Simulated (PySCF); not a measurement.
# 2-methylsulfolene: runs on many settings, part 2 of 2

PySCF 2.14.0. Atoms count from 0.

## 3. Shielding tensors: HF/pcSseg-1

What the job is given:

```
{"job": {"kind": "nmr", "xc": "HF", "basis": "pcSseg-1", "pop": true, "scf": {"guess": "atom", "aux": "def2-universal-jkfit"}}, "charge": 0, "multiplicity": 1}
C      2.070922     0.212258    -0.225240
C      0.668814    -0.322411    -0.414439
C      0.113631    -1.063019     0.744363
C     -1.167144    -0.876927     1.042699
C     -1.937239     0.054819     0.188723
S     -0.565803     1.049132    -0.534768
O     -0.842412     1.404463    -1.899646
O     -0.211883     2.109297     0.364611
H      2.084043     0.886597     0.628055
H      2.777367    -0.597960    -0.053352
H      2.379853     0.769895    -1.105847
H      0.556051    -0.865253    -1.353728
H      0.769577    -1.676068     1.342242
H     -1.637650    -1.331839     1.899979
H     -2.429322    -0.420358    -0.656100
H     -2.636403     0.676319     0.739133
```

Method: GIAO HF/pcSseg-1 NMR shielding, non-relativistic, gas phase.

The log of the run:

```text
final grid: 133184 points
cycle   1  E = -740.8108274989  dE =  4.559e+00  |g| = 1.065e+00  |ddm| = 3.805e+00
cycle   2  E = -740.9748074014  dE = -1.640e-01  |g| = 7.011e-01  |ddm| = 1.383e+00
cycle   3  E = -741.0613017825  dE = -8.649e-02  |g| = 1.116e-01  |ddm| = 5.529e-01
cycle   4  E = -741.0646747254  dE = -3.373e-03  |g| = 3.202e-02  |ddm| = 1.599e-01
cycle   5  E = -741.0649853035  dE = -3.106e-04  |g| = 5.330e-03  |ddm| = 4.407e-02
cycle   6  E = -741.0649969895  dE = -1.169e-05  |g| = 1.442e-03  |ddm| = 1.111e-02
cycle   7  E = -741.0649980751  dE = -1.086e-06  |g| = 5.782e-04  |ddm| = 3.540e-03
cycle   8  E = -741.0649982162  dE = -1.411e-07  |g| = 1.647e-04  |ddm| = 1.127e-03
cycle   9  E = -741.0649982341  dE = -1.785e-08  |g| = 5.917e-05  |ddm| = 4.350e-04
cycle  10  E = -741.0649982360  dE = -1.928e-09  |g| = 1.764e-05  |ddm| = 1.358e-04
cycle  11  E = -741.0649982362  dE = -2.365e-10  |g| = 6.893e-06  |ddm| = 4.623e-05
converged SCF energy = -741.0649982362

GIAO shielding tensors (ppm)
atom      isotropic    diamagn.    paramagn.     s11        s22        s33       span
  0 C      182.091     244.987     -62.896    175.631    178.509    192.133     16.502
  1 C      137.833     253.406    -115.573    118.432    124.863    170.203     51.771
  2 C       53.045     258.432    -205.386    -74.944     81.571    152.509    227.452
  3 C       60.285     257.888    -197.603    -69.879     83.643    167.093    236.973
  4 C      139.517     254.489    -114.972    118.663    124.634    175.253     56.590
  5 S      177.407    1049.029    -871.622    108.024    165.233    258.965    150.941
  6 O      157.718     398.180    -240.462    109.580    129.339    234.235    124.656
  7 O      197.350     400.128    -202.778    151.765    182.045    258.239    106.474
  8 H       30.468      29.802       0.666     25.591     29.855     35.959     10.368
  9 H       30.632      29.305       1.327     25.740     27.825     38.329     12.589
 10 H       30.496      29.234       1.262     25.127     28.482     37.879     12.752
 11 H       28.997      32.753      -3.756     25.603     27.445     33.943      8.340
 12 H       26.114      32.408      -6.294     23.519     26.513     28.310      4.791
 13 H       25.884      31.002      -5.118     23.498     25.177     28.977      5.479
 14 H       28.821      30.813      -1.992     25.526     26.676     34.260      8.735
 15 H       28.712      29.870      -1.159     25.451     26.702     33.982      8.530
```

It took 26 s on 1 thread of Arm Neoverse N1, shared host; peak memory 0.73 GiB.

The references, computed at this level on geometries of the same kind, shield at (ppm): ¹H TMS 32.15, ¹³C TMS 193.4, ¹⁷O H2O 334.7. Their shielding less the atom's gives the shift. The references are single molecules in the gas phase, so shifts against H2O, NH3, PH3, H3PO4 or CFCl3 are not on the usual liquid scales and can be off by tens of ppm. Atoms listed in one row are averaged.

```tsv
atoms	environment	σ (ppm)	δ (ppm)
C2	alkene CH	53.0	140.3
C3	alkene CH	60.3	133.1
C1	allylic sp3 CH bonded to S	137.8	55.5
C4	allylic sp3 CH2 bonded to S	139.5	53.9
C0	methyl carbon	182.1	11.3
H13	hydrogen on an alkene CH	25.88	6.27
H12	hydrogen on an alkene CH	26.11	6.04
H15	hydrogen on an allylic sp3 CH2 bonded to S	28.71	3.44
H14	hydrogen on an allylic sp3 CH2 bonded to S	28.82	3.33
H11	hydrogen on an allylic sp3 CH bonded to S	29.00	3.15
H8, H9, H10	hydrogen on a methyl carbon	30.53	1.62
S5	sulfone sulfur	177	–
O6	S=O oxygen	157.7	177.0
O7	S=O oxygen	197.3	137.3
```

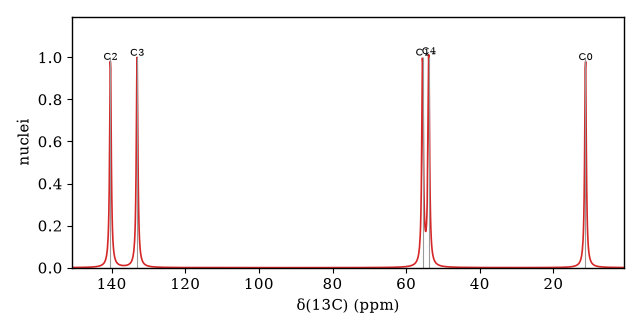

¹³C lines at the computed shifts, without couplings. Lines are broadened to a width of 0.52 ppm (Lorentzian).

Charges from the same density, by scheme (e):

```tsv
atoms	Mulliken	IAO	Hirshfeld	ESP fit
C0	-0.19	-0.37	-0.10	-0.53
C1	-0.39	-0.27	-0.04	0.37
C2	-0.10	-0.15	-0.06	-0.45
C3	-0.17	-0.14	-0.06	-0.17
C4	-0.24	-0.43	-0.06	-0.21
S5	1.25	2.11	0.62	1.12
O6	-0.68	-0.98	-0.41	-0.65
O7	-0.67	-0.98	-0.39	-0.61
```

ESP fit charges:

C0 -0.53; C1 0.37; C2 -0.45; C3 -0.17; C4 -0.21; S5 1.12; O6 -0.65; O7 -0.61; H8 0.16; H9 0.15; H10 0.14; H11 0.02; H12 0.22; H13 0.18; H14 0.12; H15 0.15

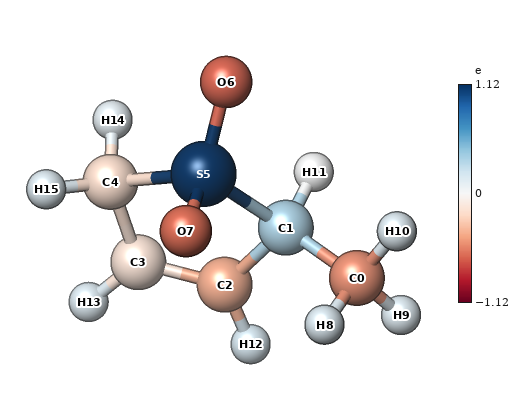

ESP fit charges, as colours on the atoms.

Mayer bond orders: C0–C1 0.99, C1–C2 0.94, C2–C3 1.94, C3–C4 0.98, C4–S5 0.89, S5–O6 1.63, S5–O7 1.62, S5–C1 0.86.

Ring of atoms C1, C2, C3, C4, S5: NICS(0) -3.7, NICS(1) -3.7, NICS(1)zz -2.6 ppm (means of both faces; NICS(1) differs between them: -1.8 and -5.6). The ring holds saturated atoms, so no π current runs round it: these values come from its σ bonds, any local π bonds and neighbouring rings, and say nothing of aromaticity.

Orbitals, density, ELF and potential are computed afterwards from the orbital file.

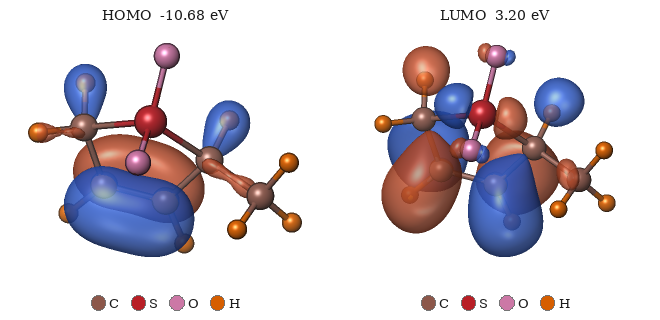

HF/pcSseg-1 orbitals near the gap, drawn at the value that encloses 70 % of each; the two colours are the two signs.

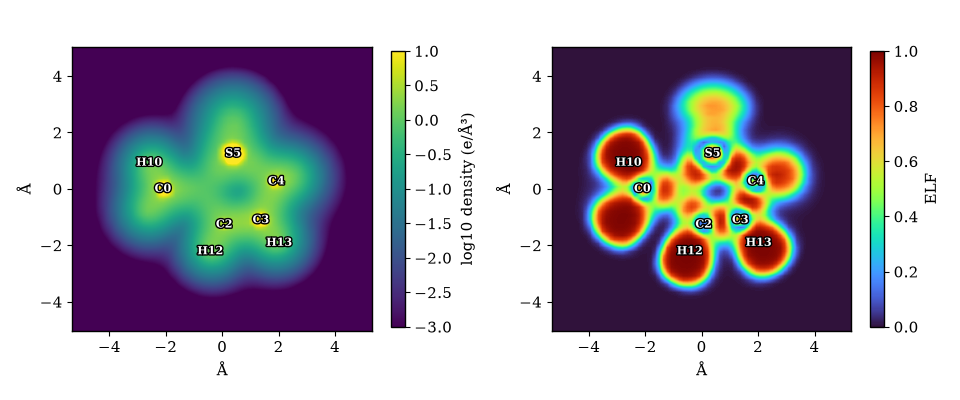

Density (left) and ELF (right) in a plane through or near 8 of the atoms.

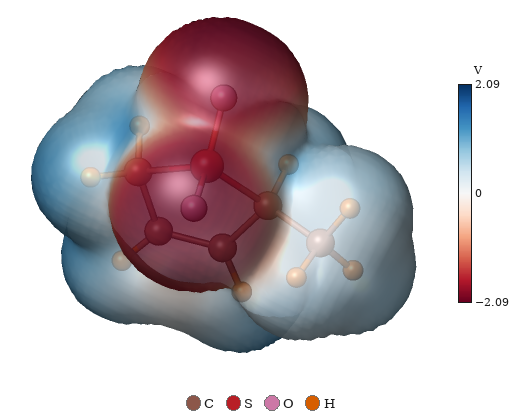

Electrostatic potential on the surface of density 0.002 e/bohr³; red is low, blue high. It runs from -2.09 V near O6 to 1.42 V near H11.

## 4. Ultraviolet spectrum: LC-wPBE/6-31G

Same as in step 3 but for these lines:

```diff
@@ -1,2 +1,2 @@
-{"job": {"kind": "nmr", "xc": "HF", "basis": "pcSseg-1", "pop": true, "scf": {"guess": "atom", "aux": "def2-universal-jkfit"}}, "charge": 0, "multiplicity": 1}
+{"job": {"kind": "uv", "xc": "LC-wPBE", "basis": "6-31G", "nstates": 1, "ntriplets": 5, "tda": false, "scf": {"aux": "cc-pvdz-ri", "max_cycle": 80}}, "charge": 0, "multiplicity": 1}
 C      2.070922     0.212258    -0.225240
```

Level: TDDFT LC-wPBE/6-31G, vertical, gas phase, core orbitals frozen in the response.

The log of the run:

```text
final grid: 133184 points
cycle   1  E = -742.9641353245  dE =  2.828e+00  |g| = 1.176e+00  |ddm| = 4.190e+00
cycle   2  E = -742.8323578883  dE =  1.318e-01  |g| = 1.533e+00  |ddm| = 3.949e+00
cycle   3  E = -743.2918301638  dE = -4.595e-01  |g| = 8.314e-02  |ddm| = 2.132e+00
cycle   4  E = -743.2937385830  dE = -1.908e-03  |g| = 3.719e-02  |ddm| = 1.760e-01
cycle   5  E = -743.2941346870  dE = -3.961e-04  |g| = 4.629e-03  |ddm| = 7.535e-02
cycle   6  E = -743.2941429940  dE = -8.307e-06  |g| = 2.195e-03  |ddm| = 1.479e-02
cycle   7  E = -743.2941445306  dE = -1.537e-06  |g| = 7.354e-04  |ddm| = 4.582e-03
cycle   8  E = -743.2941447784  dE = -2.478e-07  |g| = 2.833e-04  |ddm| = 1.691e-03
cycle   9  E = -743.2941448111  dE = -3.274e-08  |g| = 9.611e-05  |ddm| = 8.205e-04
cycle  10  E = -743.2941448133  dE = -2.215e-09  |g| = 4.499e-05  |ddm| = 1.698e-04
cycle  11  E = -743.2941448139  dE = -5.653e-10  |g| = 1.431e-05  |ddm| = 8.620e-05
converged SCF energy = -743.2941448139

Static polarisability (au): isotropic 65.915, principal 52.453 68.182 77.110

Singlet excitations
state   eV       nm        f      main configurations
  1   7.0461    176.0   0.04669   H->L 0.94

Triplet excitations (Tamm-Dancoff, eV): 4.2300 6.4300 7.0411 7.5370 7.7926
```

It took 30 s on 1 thread of Arm Neoverse N1, shared host; peak memory 0.54 GiB.

The run ended normally, but its values are not to be used for the molecule: the fitting basis cc-pvdz-ri is not made for Coulomb and exchange fitting here. Its HOMO lies at -10.46 eV, against -10.68 eV in step 3 (HF/pcSseg-1), a different level, so the two don't compare directly.

## 5. Nuclear shieldings: PBE0/IGLO-II

Same as in step 4 but for these lines:

```diff
@@ -1,2 +1,2 @@
-{"job": {"kind": "uv", "xc": "LC-wPBE", "basis": "6-31G", "nstates": 1, "ntriplets": 5, "tda": false, "scf": {"aux": "cc-pvdz-ri", "max_cycle": 80}}, "charge": 0, "multiplicity": 1}
+{"job": {"kind": "nmr", "xc": "PBE0", "basis": "IGLO-II", "pop": true, "grid": 1, "scf": {"conv": 1e-07}}, "charge": 0, "multiplicity": 1}
 C      2.070922     0.212258    -0.225240
```

Method: GIAO PBE0/IGLO-II NMR shielding, non-relativistic, gas phase.

The log of the run:

```text
final grid: 62352 points
cycle   1  E = -743.2329805942  dE =  1.875e+00  |g| = 1.168e+00  |ddm| = 3.456e+00
cycle   2  E = -742.5518782133  dE =  6.811e-01  |g| = 2.267e+00  |ddm| = 2.304e+00
cycle   3  E = -743.4640581449  dE = -9.122e-01  |g| = 2.007e-01  |ddm| = 1.716e+00
cycle   4  E = -743.4725189564  dE = -8.461e-03  |g| = 8.028e-02  |ddm| = 2.251e-01
cycle   5  E = -743.4740417472  dE = -1.523e-03  |g| = 1.553e-02  |ddm| = 6.963e-02
cycle   6  E = -743.4740878387  dE = -4.609e-05  |g| = 7.014e-03  |ddm| = 1.831e-02
cycle   7  E = -743.4740984308  dE = -1.059e-05  |g| = 2.271e-03  |ddm| = 6.463e-03
cycle   8  E = -743.4740996261  dE = -1.195e-06  |g| = 4.097e-04  |ddm| = 2.121e-03
cycle   9  E = -743.4740996521  dE = -2.593e-08  |g| = 2.058e-04  |ddm| = 4.107e-04
converged SCF energy = -743.4740996521

GIAO shielding tensors (ppm)
atom      isotropic    diamagn.    paramagn.     s11        s22        s33       span
  0 C      178.362     243.584     -65.222    170.825    173.859    190.404     19.579
  1 C      124.097     248.277    -124.180    104.132    109.756    158.404     54.272
  2 C       48.952     255.708    -206.757    -59.284     64.573    141.566    200.849
  3 C       57.570     255.216    -197.646    -53.239     67.136    158.814    212.053
  4 C      128.277     250.474    -122.197    106.497    111.386    166.948     60.451
  5 S      141.343    1052.055    -910.713     39.118    140.887    244.024    204.906
  6 O       98.826     403.103    -304.277     55.864     70.442    170.172    114.308
  7 O      138.503     404.139    -265.636     97.560    121.574    196.375     98.816
  8 H       30.601      30.375       0.226     26.318     29.978     35.507      9.188
  9 H       30.762      29.589       1.173     26.383     28.359     37.544     11.161
 10 H       30.628      29.737       0.891     25.787     28.829     37.269     11.482
 11 H       28.456      32.166      -3.710     25.503     27.313     32.552      7.049
 12 H       26.004      31.721      -5.717     23.990     26.068     27.954      3.963
 13 H       25.866      30.336      -4.470     24.218     25.367     28.013      3.795
 14 H       28.488      30.695      -2.207     25.439     27.041     32.984      7.545
 15 H       28.474      29.902      -1.428     25.900     27.153     32.370      6.470
```

It took 38 s on 1 thread of Arm Neoverse N1, shared host; peak memory 1 GiB.

Key values: δ C2 140.1, C3 131.5, C1 64.9, C4 60.7, H13 6.24, H12 6.10 ppm.

## 6. NMR shieldings: PBE0/MINI in dichloromethane

Same as in step 5 but for these lines:

```diff
@@ -1,2 +1,2 @@
-{"job": {"kind": "nmr", "xc": "PBE0", "basis": "IGLO-II", "pop": true, "grid": 1, "scf": {"conv": 1e-07}}, "charge": 0, "multiplicity": 1}
+{"job": {"kind": "nmr", "xc": "PBE0", "basis": "MINI", "solvent": "dichloromethane", "pop": true, "scf": {"aux": "def2-qzvpp-jkfit"}}, "charge": 0, "multiplicity": 1}
 C      2.070922     0.212258    -0.225240
```

With the program's defaults for keys left out, this is: GIAO PBE0/MINI NMR shielding, non-relativistic, IEF-PCM dichloromethane.

The log of the run:

```text
final grid: 133184 points
cycle   1  E = -738.1500798967  dE =  2.439e+00  |g| = 8.562e-01  |ddm| = 6.407e+00
cycle   2  E = -737.6512725584  dE =  4.988e-01  |g| = 1.517e+00  |ddm| = 5.114e+00
cycle   3  E = -738.4288012494  dE = -7.775e-01  |g| = 2.159e-01  |ddm| = 3.666e+00
cycle   4  E = -738.4459382507  dE = -1.714e-02  |g| = 3.295e-02  |ddm| = 5.161e-01
cycle   5  E = -738.4462282954  dE = -2.900e-04  |g| = 1.646e-02  |ddm| = 7.982e-02
cycle   6  E = -738.4463203400  dE = -9.204e-05  |g| = 3.666e-03  |ddm| = 3.586e-02
cycle   7  E = -738.4463250818  dE = -4.742e-06  |g| = 1.065e-03  |ddm| = 9.011e-03
cycle   8  E = -738.4463254215  dE = -3.397e-07  |g| = 5.246e-04  |ddm| = 2.828e-03
cycle   9  E = -738.4463255192  dE = -9.769e-08  |g| = 5.036e-05  |ddm| = 1.032e-03
cycle  10  E = -738.4463255206  dE = -1.388e-09  |g| = 8.211e-06  |ddm| = 1.833e-04
cycle  11  E = -738.4463255206  dE = -3.547e-11  |g| = 3.282e-06  |ddm| = 2.996e-05
converged SCF energy = -738.4463255206

GIAO shielding tensors (ppm)
atom      isotropic    diamagn.    paramagn.     s11        s22        s33       span
  0 C      206.772     237.855     -31.083    198.032    207.674    214.610     16.578
  1 C      172.165     233.110     -60.944    147.784    164.072    204.641     56.857
  2 C      109.649     241.193    -131.544     35.027    109.560    184.360    149.333
  3 C      114.098     242.593    -128.495     36.104    110.660    195.530    159.426
  4 C      169.213     242.352     -73.139    141.514    160.468    205.656     64.142
  5 S      603.976    1038.843    -434.868    486.232    540.709    784.985    298.753
  6 O       68.367     387.329    -318.962   -144.139     65.554    283.686    427.825
  7 O      104.604     386.340    -281.735   -180.319    157.662    336.469    516.788
  8 H       29.558      23.464       6.094     23.718     28.577     36.381     12.663
  9 H       28.832      26.390       2.442     22.804     25.655     38.036     15.232
 10 H       29.199      25.897       3.302     22.755     26.858     37.984     15.230
 11 H       27.167      24.417       2.751     22.120     24.833     34.549     12.429
 12 H       23.904      26.460      -2.556     19.936     24.780     26.997      7.062
 13 H       23.627      27.433      -3.806     19.928     22.763     28.191      8.263
 14 H       27.096      26.201       0.896     21.624     24.548     35.116     13.493
 15 H       26.734      27.851      -1.117     21.643     24.573     33.985     12.341
```

Wall time 11 s (1 thread of Arm Neoverse N1, shared host); peak memory 0.63 GiB.

This run: σ C2 109.6, C3 114.1, C4 169.2, C1 172.2, H13 23.63, H12 23.90 ppm.

## 7. Comparing the runs: NMR shifts

Isotropic shieldings (ppm) of some atoms, chosen among heavy atoms and hydrogens apart, with basis size and wall time:

```tsv
run	C2	C3	H13	H12	S5	O6	O7	functions	time
HF/pcSseg-1	53.0	60.3	25.88	26.11	177	157.7	197.3	183	26 s
PBE0/IGLO-II	49.0	57.6	25.87	26.00	141	98.8	138.5	237	38 s
PBE0/MINI in dichloromethane	109.6	114.1	23.63	23.90	604	68.4	104.6	52	11 s
```

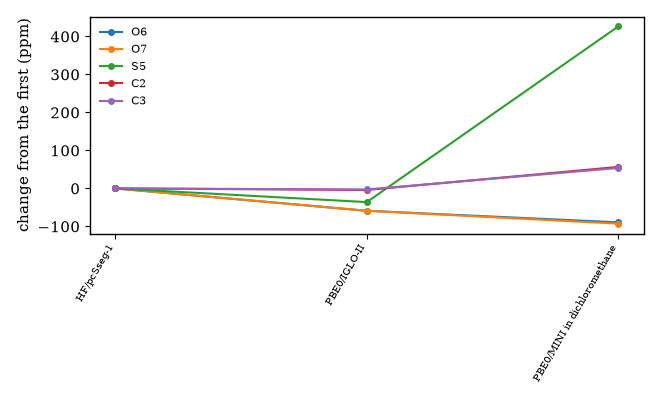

How five of the tabulated atoms move from run to run.

## 8. Results

What follows sums up all 2 parts.

| quantity | value |
| --- | --- |
| largest coupling of the table (PBE0/def2-SVPD) | ¹J(C,H) C3–H13, 216.6 Hz |
| ¹³C shifts against TMS (HF/pcSseg-1) | 140.3, 133.1, 55.5, 53.9, 11.3 ppm |
| ¹H shifts against TMS (HF/pcSseg-1, means over atoms taken as alike) | 6.27, 6.04, 3.44, 3.33, 3.15, 1.62 ppm |
| ¹⁷O shifts against H2O (HF/pcSseg-1) | 177.0, 137.3 ppm |
| shieldings of S (HF/pcSseg-1) | S5 177.4 ppm |
| potential on the surface of density 0.002 e/bohr³, 1st and 99th percentile | -2.09 V and 1.42 V |
| range of the shielding of O6 (minimal bases aside) | 98.8 to 157.7 ppm |
| property runs in this session | 5, of which 0 failed and 2 gave unsound results |

In words: Single values in the summary come from the first sound run of each kind (PBE0/def2-SVPD; HF/pcSseg-1), which need not be the best level. In the run at PBE0/def2-SVPD, the largest coupling of the table is C3–H13, 216.6 Hz, of which the Fermi-contact term gives 215.7 Hz. Couplings across rotatable bonds belong to this one conformer; where others are populated, the observed values are averages. Leaving out the minimal-basis runs, which are unusable for shieldings: In ppm, O6 moves most: its shielding spreads over 58.9 ppm, from 98.8 (PBE0/IGLO-II) to 157.7 (HF/pcSseg-1). Couplings from bases without tight functions are rough.
